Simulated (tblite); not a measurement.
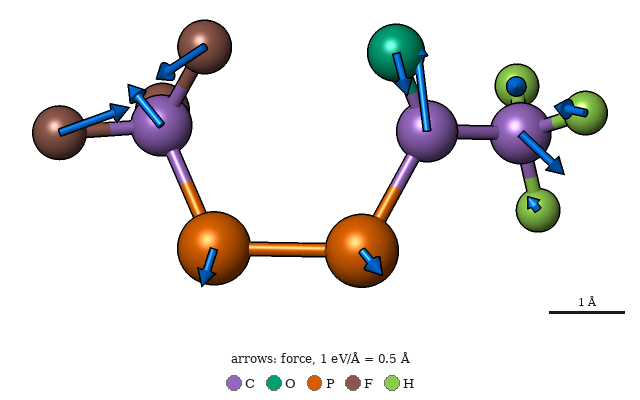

Starting geometry of C$_{3}$H$_{3}$F$_{3}$OP$_{2}$ with the computed forces as blue arrows. Style: ball-and-stick. Shown at a tilt.

All numbers below come from GFN2-xTB geometry optimisation, gas phase (tblite). 

What follows when this structure is relaxed?

It isn't relaxed: the largest force vector, on a C atom, is 2.52 eV/Å. The final displacements have little in common with the starting forces (cosine between the two patterns 0.21). The energy falls by 16.3 kcal/mol in 130 geometry steps. An H atom moves most after the best rigid fit: 1.44 Å. Largest moves by element: H 1.44 Å, F 1.38 Å, P 0.66 Å, C 0.51 Å, O 0.30 Å. Near-neighbour distances that change, for instance: C–F 1.409 → 1.340 Å, C–P 1.852 → 1.916 Å, C–P 1.837 → 1.895 Å, C–F 1.371 → 1.334 Å. Among the angles between lasting bonds that change: C–P–P 115.7° → 106.5°, C–C–O 120.4° → 126.7°, P–C–F 104.2° → 108.9°. Among other motions, groups turn about C–C by about 50°, C–P by about 40°, C–P by about 25°. Cost: 0.76 s on 1 thread of Arm Neoverse V2 (shared host).
